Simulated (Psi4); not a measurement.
# Run report: SiHSCl, geometry relaxation

SiHSCl, SMILES S[Si]Cl, computed with PBE0/def2-TZVP, RKS, dispersion D4 (Psi4 1.11).

The geometry comes from this level: own PBE0/def2-TZVP.

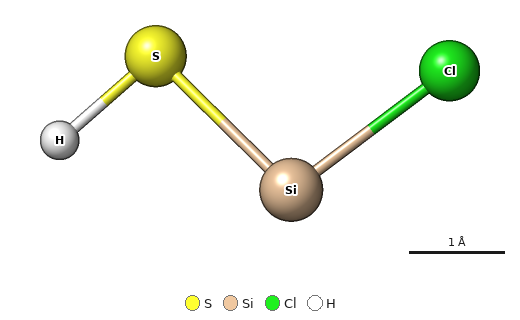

**Figure 1.** The input geometry (ball-and-stick view, seen at a tilt). Bond lengths as drawn: Cl–Si 2.09 Å, H–S 1.35 Å and S–Si 2.13 Å.

**Summary**

```tsv
quantity	value
outcome	converged
total energy	−1148.163920 hartree
dispersion energy	−0.003795 hartree
basis functions	117
HOMO	−7.23 eV
LUMO	−2.49 eV
dipole moment	1.71 D
hardware	2 threads of Intel Xeon @ 2.50GHz (Skylake/Cascade Lake), 96 GiB of memory available, shared host
wall time	9.6 s (CPU time 21 s)
peak memory	0.51 GiB
```

**Input file (job.py)**
```python
import psi4

psi4.set_memory(3300000000)
psi4.set_num_threads(2)
psi4.set_output_file('output.dat', False)

m = psi4.geometry("""
0 1
S     -0.076890     0.925620    -0.560900
Si    -0.207400    -0.931570     0.484000
Cl     1.795650    -1.059320     1.052300
H     -1.385010     0.914560    -0.877040
units angstrom
symmetry c1
""")

psi4.set_options({
    'scf_type': 'df',
    'geom_maxiter': 50,
    'max_force_g_convergence': 0.0002,
})

energy_value, wavefunction = psi4.optimize("pbe0-d4/def2-TZVP", molecule=m, return_wfn=True)
print('E =', round(energy_value, 9))
print(m.to_string(dtype='xyz', units='Angstrom'))
```

Run as:
```bash
python job.py
```

**What the program printed**
```
Psi4 1.11 release

gradient() will perform analytic gradient computation.

   => Loading Basis Set <=

    Name: DEF2-TZVP
    Role: ORBITAL
    Keyword: BASIS

   => PBE0-D4(BJ,EEQ)ATM: Empirical Dispersion <=

        a1 =       0.400856
        a2 =       5.029288
       alp =      16.000000
        s6 =       1.000000
        s8 =       1.200655
        s9 =       1.000000
        ga =       3.000000
        gc =       2.000000
        wf =       6.000000

         ---------------------------------------------------------
                                   SCF
                              RKS Reference
                        2 Threads,   3147 MiB Core
         ---------------------------------------------------------

  ==> Geometry <==

    Molecular point group: c1
    Full point group: C1

    Geometry (in Angstrom), charge = 0, multiplicity = 1:

       Center              X                  Y                   Z               Mass
    ------------   -----------------  -----------------  -----------------  -----------------
         S           -0.630810785235     1.265361840224    -0.889503560965    31.972071174400
         SI          -0.761320785235    -0.591828159776     0.155396439035    27.976926534650
         CL           1.241729214765    -0.719578159776     0.723696439035    34.968852682000
         H           -1.938930785235     1.254301840224    -1.205643560965     1.007825032230

  Running in c1 symmetry.

  Rotational constants: A =      0.43696  B =      0.09660  C =      0.07911 [cm^-1]
  Rotational constants: A =  13099.68548  B =   2896.14334  C =   2371.77875 [MHz]
  Nuclear repulsion =  172.603563682784142

  Charge       = 0
  Multiplicity = 1
  Electrons    = 48
  Nalpha       = 24
  Nbeta        = 24

  ==> Algorithm <==

  SCF Algorithm Type is DF.
  DIIS enabled.
  MOM disabled.
  Fractional occupation disabled.
  Guess Type is SAD.
  Energy threshold   = 1.00e-08
  Density threshold  = 1.00e-08
  Integral threshold = 1.00e-12

  ==> Primary Basis <==

  Basis Set: DEF2-TZVP
    Blend: DEF2-TZVP
    Number of shells: 43
    Number of basis functions: 117
    Number of Cartesian functions: 132
    Spherical Harmonics?: true
    Max angular momentum: 3

  ==> DFT Potential <==

   => LibXC <=

    Version 7.1.2

   => Composite Functional: PBE0-D4BJEEQATM <=

    PBE0-d4bjeeqatm Hyb-GGA Exchange-Correlation Functional

    Deriv               =              1
    GGA                 =           TRUE
    Meta                =          FALSE

    Exchange Hybrid     =           TRUE
    MP2 Hybrid          =          FALSE

   => Exchange Functionals <=

    0.7500   Perdew, Burke & Ernzerhof

   => Exact (HF) Exchange <=

    0.2500               HF

   => Correlation Functionals <=

    1.0000   Perdew, Burke & Ernzerhof

   => LibXC Density Thresholds  <==

    XC_HYB_GGA_XC_PBEH:  1.00E-15

   => Molecular Quadrature <=

    Radial Scheme          =       TREUTLER
    Pruning Scheme         =           NONE
    Nuclear Scheme         =       TREUTLER

    Blocking Scheme        =         OCTREE
    BS radius alpha        =              1
    Pruning alpha          =              1
    Radial Points          =             75
    Spherical Points       =            302
    Total Points           =          85707
    Total Blocks           =            700
    Max Points             =            256
    Max Functions          =            111
    Weights Tolerance      =       1.00E-15

   => Loading Basis Set <=

    Name: (DEF2-TZVP AUX)
    Role: JKFIT
    Keyword: DF_BASIS_SCF

  ==> Integral Setup <==

  DFHelper Memory: AOs need 0.044 GiB; user supplied 2.090 GiB.
  SCF_SUBTYPE=INCORE selected. In-core MEM_DF algorithm will be used.
  Using in-core AOs.

  ==> MemDFJK: Density-Fitted J/K Matrices <==

    J tasked:                   Yes
    K tasked:                   Yes
    wK tasked:                   No
    Memory [MiB]:              2139
    Algorithm:                 Core
    Schwarz Cutoff:           1E-12
    Mask sparsity (%):       3.1120
    Fitting Condition:        1E-10

   => Auxiliary Basis Set <=

  Basis Set: (DEF2-TZVP AUX)
    Blend: DEF2-UNIVERSAL-JKFIT
    Number of shells: 120
    Number of basis functions: 402
    Number of Cartesian functions: 485
    Spherical Harmonics?: true
    Max angular momentum: 4

  Cached 100.0% of DFT collocation blocks in 0.215 [GiB].

  Minimum eigenvalue in the overlap matrix is 3.9052722452E-03.
  Reciprocal condition number of the overlap matrix is 8.4601083050E-04.
    Using symmetric orthogonalization.

  ==> Pre-Iterations <==

  SCF Guess: Superposition of Atomic Densities via on-the-fly atomic UHF (no occupation information).

   -------------------------
    Irrep   Nso     Nmo
   -------------------------
     A        117     117
   -------------------------
    Total     117     117
   -------------------------

  ==> Iterations <==

                           Total Energy        Delta E     RMS |[F,P]|

   @DF-RKS iter SAD: -1147.86846806793915   -1.14787e+03   0.00000e+00
   @DF-RKS iter   1: -1148.09137824490563   -2.22910e-01   4.41996e-03 DIIS/ADIIS
   @DF-RKS iter   2: -1148.10310687822948   -1.17286e-02   3.36703e-03 DIIS/ADIIS
   @DF-RKS iter   3: -1148.15948320961388   -5.63763e-02   7.18805e-04 DIIS/ADIIS
   @DF-RKS iter   4: -1148.16380440737407   -4.32120e-03   1.19990e-04 DIIS/ADIIS
   @DF-RKS iter   5: -1148.16390511307054   -1.00706e-04   4.28267e-05 DIIS
   @DF-RKS iter   6: -1148.16391922924140   -1.41162e-05   1.23324e-05 DIIS
   @DF-RKS iter   7: -1148.16392039539369   -1.16615e-06   1.73595e-06 DIIS
   @DF-RKS iter   8: -1148.16392041605241   -2.06587e-08   8.20208e-07 DIIS
   @DF-RKS iter   9: -1148.16392042142184   -5.36943e-09   2.18761e-07 DIIS
   @DF-RKS iter  10: -1148.16392042187044   -4.48608e-10   1.79467e-08 DIIS
   @DF-RKS iter  11: -1148.16392042187476   -4.32010e-12   5.16484e-09 DIIS
  Energy and wave function converged.

  ==> Post-Iterations <==

   Electrons on quadrature grid:
      Ntotal   =   48.0000064397 ; deviation = 6.440e-06

    Orbital Energies [Eh]
    ---------------------

    Doubly Occupied:

       1A   -101.704110     2A    -89.040736     3A    -66.311240
       4A     -9.531245     5A     -8.021646     6A     -7.262181
       7A     -7.259174     8A     -7.257695     9A     -5.957038
      10A     -5.953342    11A     -5.952126    12A     -5.383728
      13A     -3.719208    14A     -3.716373    15A     -3.713318
      16A     -0.854011    17A     -0.769679    18A     -0.515801
      19A     -0.433941    20A     -0.387551    21A     -0.366710
      22A     -0.351709    23A     -0.305965    24A     -0.265747

    Virtual:

      25A     -0.091411    26A     -0.003803    27A      0.009954
      28A      0.026213    29A      0.133835    30A      0.158274
      31A      0.166469    32A      0.175269    33A      0.180774
      34A      0.189433    35A      0.217464    36A      0.222542
      37A      0.245625    38A      0.256819    39A      0.299756
      40A      0.327405    41A      0.359091    42A      0.364290
      43A      0.384323    44A      0.412334    45A      0.436210
      46A      0.449882    47A      0.467131    48A      0.501465
      49A      0.531582    50A      0.545126    51A      0.581210
      52A      0.603751    53A      0.620888    54A      0.688080
      55A      0.822285    56A      0.935912    57A      0.940624
      58A      0.948066    59A      0.972462    60A      0.994842
      61A      1.000432    62A      1.064231    63A      1.108850
      64A      1.111318    65A      1.153777    66A      1.224446
      67A      1.228608    68A      1.241855    69A      1.269238
      70A      1.364320    71A      1.397973    72A      1.447941
      73A      1.478776    74A      1.502340    75A      1.541288
      76A      1.541715    77A      1.593088    78A      1.665368
      79A      1.717770    80A      1.748162    81A      1.770690
      82A      1.782669    83A      1.811783    84A      1.834345
      85A      1.864637    86A      1.886198    87A      1.924619
      88A      1.952327    89A      2.035853    90A      2.074373
      91A      2.094813    92A      2.107337    93A      2.154448
      94A      2.184503    95A      2.194484    96A      2.230064
      97A      2.251326    98A      2.252670    99A      2.332873
     100A      2.389700   101A      2.431638   102A      2.524069
     103A      2.626094   104A      2.829256   105A      2.905790
     106A      6.018129   107A      6.176868   108A      6.256226
     109A      8.870650   110A      8.971253   111A      9.019909
     112A     10.157062   113A     10.750612   114A     10.778320
     115A     11.178790   116A     18.682966   117A     24.833423

    Final Occupation by Irrep:
              A
    DOCC [    24 ]
    NA   [    24 ]
    NB   [    24 ]

  @DF-RKS Final Energy: -1148.16392042187476

   => Energetics <=

    Nuclear Repulsion Energy =            172.6035636827841415
    One-Electron Energy =               -1931.4944907952767608
    Two-Electron Energy =                 667.2323243758024773
    DFT Exchange-Correlation Energy =     -56.5015228552733078
    Empirical Dispersion Energy =          -0.0037948299112220
    VV10 Nonlocal Energy =                  0.0000000000000000
    Total Energy =                      -1148.1639204218747636

Computation Completed

Properties will be evaluated at   0.000000,   0.000000,   0.000000 [a0]

Properties computed using the SCF density matrix

 Multipole Moments:

 ------------------------------------------------------------------------------------
     Multipole            Electronic (a.u.)      Nuclear  (a.u.)        Total (a.u.)
 ------------------------------------------------------------------------------------

 L = 1.  Multiply by 2.5417464519 to convert [e a0] to [Debye]
 Dipole X            :          2.3465419           -2.9876526           -0.6411107
 Dipole Y            :         -1.7958704            1.8550843            0.0592139
 Dipole Z            :          1.6203509           -1.8128349           -0.1924841
 Magnitude           :                                                    0.6719965

 ------------------------------------------------------------------------------------

	total time  =          5 seconds =       0.08 minutes

         ------------------------------------------------------------
                                   SCF GRAD
         ------------------------------------------------------------

  ==> Geometry <==

    Molecular point group: c1
    Full point group: C1

    Geometry (in Angstrom), charge = 0, multiplicity = 1:

       Center              X                  Y                   Z               Mass
    ------------   -----------------  -----------------  -----------------  -----------------
         S           -0.630810785235     1.265361840224    -0.889503560965    31.972071174400
         SI          -0.761320785235    -0.591828159776     0.155396439035    27.976926534650
         CL           1.241729214765    -0.719578159776     0.723696439035    34.968852682000
         H           -1.938930785235     1.254301840224    -1.205643560965     1.007825032230

  Nuclear repulsion =  172.603563682784142

  ==> Basis Set <==

  Basis Set: DEF2-TZVP
    Blend: DEF2-TZVP
    Number of shells: 43
    Number of basis functions: 117
    Number of Cartesian functions: 132
    Spherical Harmonics?: true
    Max angular momentum: 3

  ==> DFJKGrad: Density-Fitted SCF Gradients <==

    Gradient:                    1
    J tasked:                  Yes
    K tasked:                  Yes
    wK tasked:                  No
    Integrals threads:           2
    Memory [MiB]:             2360
    Schwarz Cutoff:          1E-12
    Fitting Condition:       1E-10

   => Auxiliary Basis Set <=

  Basis Set: (DEF2-TZVP AUX)
    Blend: DEF2-UNIVERSAL-JKFIT
    Number of shells: 120
    Number of basis functions: 402
    Number of Cartesian functions: 485
    Spherical Harmonics?: true
    Max angular momentum: 4

  ==> DFT Potential <==

   => LibXC <=

    Version 7.1.2

   => Composite Functional: PBE0-D4BJEEQATM <=

    PBE0-d4bjeeqatm Hyb-GGA Exchange-Correlation Functional

    Deriv               =              1
    GGA                 =           TRUE
    Meta                =          FALSE

    Exchange Hybrid     =           TRUE
    MP2 Hybrid          =          FALSE

   => Exchange Functionals <=

    0.7500   Perdew, Burke & Ernzerhof

   => Exact (HF) Exchange <=

    0.2500               HF

   => Correlation Functionals <=

    1.0000   Perdew, Burke & Ernzerhof

   => LibXC Density Thresholds  <==

    XC_HYB_GGA_XC_PBEH:  1.00E-15

   => Molecular Quadrature <=

    Radial Scheme          =       TREUTLER
    Pruning Scheme         =           NONE
    Nuclear Scheme         =       TREUTLER

    Blocking Scheme        =         OCTREE
    BS radius alpha        =              1
    Pruning alpha          =              1
    Radial Points          =             75
    Spherical Points       =            302
    Total Points           =          85707
    Total Blocks           =            700
    Max Points             =            256
    Max Functions          =            111
    Weights Tolerance      =       1.00E-15

  -Total Gradient:
     Atom            X                  Y                   Z
    ------   -----------------  -----------------  -----------------
       1       -0.000050551875    -0.000008301152    -0.000009708969
       2        0.000047461632     0.000015716601     0.000001080129
       3       -0.000020301333     0.000017524309    -0.000013773261
       4        0.000009715348    -0.000004906500     0.000007392761

	total time  =          2 seconds =       0.03 minutes

    			-----------------------------------------

    			 OPTKING 3.0: for geometry optimizations

    			        with contributions from

    			-----------------------------------------

	                            ===> Fragment 1 <==

	 Z (Atomic Numbers)          Masses                          Geom
	      16.000000            31.972071         -1.19205962  2.39118733 -1.68091812
	      14.000000            27.976927         -1.43868778 -1.11839314  0.29365671
	      17.000000            34.968853          2.34652814 -1.35980565  1.36758807
	       1.000000             1.007825         -3.66404816  2.37028696 -2.27833614

	 - Coordinate -           - BOHR/RAD -       - ANG/DEG -
	 R(1,2)           =         4.034467           2.134948
	 R(1,4)           =         2.543241           1.345825
	 R(2,3)           =         3.942013           2.086024
	 B(1,2,3)         =         1.699058          97.348846
	 B(2,1,4)         =         1.619217          92.774306
	 D(3,2,1,4)       =        -3.141469        -179.992923

	        --- Internal Coordinate Step in ANG or DEG, aJ/ANG or AJ/DEG ---
	-------------------------------------------------------------------------------
	           Coordinate      Previous         Force          Change          New
	           ----------      --------        ------          ------        ------
	               R(1,2)       2.13495        0.00006        0.00002       2.13497
	               R(1,4)       1.34582        0.00022        0.00005       1.34588
	               R(2,3)       2.08602        0.00025        0.00006       2.08608
	             B(1,2,3)      97.34885       -0.00000       -0.00737      97.34147
	             B(2,1,4)      92.77431       -0.00000       -0.00306      92.77124
	           D(3,2,1,4)    -179.99292       -0.00000       -0.04735    -180.04027
	-------------------------------------------------------------------------------

	                                 ==> Convergence Check <==

	Measures of convergence in internal coordinates in au.

	Criteria marked as inactive (o), active & met (*), and active & unmet ( ).

	----------------------------------------------------------------------------------------------~
	   Step    Total Energy     Delta E     Max Force     RMS Force      Max Disp      RMS Disp   ~
	----------------------------------------------------------------------------------------------~
	  Convergence Criteria              o    2.00e-04 *             o             o             o~
	----------------------------------------------------------------------------------------------~
	     1   -1148.16392042   -1.15e+03 o    3.22e-05 *    2.16e-05 o    8.26e-04 o    3.48e-04 o  ~
	----------------------------------------------------------------------------------------------

Next Geometry in Ang
	Fragment 1 (Ang)

	    S  -0.6308269582   1.2655260590  -0.8891597904
	   Si  -0.7614563652  -0.5917347396   0.1556356712
	   Cl   1.2417868804  -0.7196374356   0.7234418373
	    H  -1.9388366979   1.2541034771  -1.2059719620

    Final optimized geometry and variables:
    Molecular point group: c1
    Full point group: C1

    Geometry (in Angstrom), charge = 0, multiplicity = 1:

    S           -0.630810785235     1.265361840224    -0.889503560965
    SI          -0.761320785235    -0.591828159776     0.155396439035
    CL           1.241729214765    -0.719578159776     0.723696439035
    H           -1.938930785235     1.254301840224    -1.205643560965
```

**Standard output**
```
Optimizer: Optimization complete!
E = -1148.163920422
4
0 1 ClHSSi
S                    -0.630810785235     1.265361840224    -0.889503560965
Si                   -0.761320785235    -0.591828159776     0.155396439035
Cl                    1.241729214765    -0.719578159776     0.723696439035
H                    -1.938930785235     1.254301840224    -1.205643560965
```

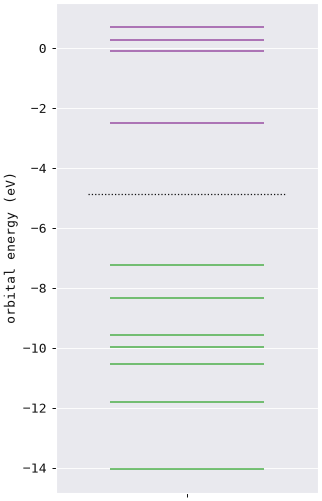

**Figure 2.** Orbital energies near the frontier; the dotted line parts filled from empty levels, and levels within 0.02 eV of each other stand side by side. Highest filled −7.23 eV, lowest empty −2.49 eV, 4.74 eV apart.
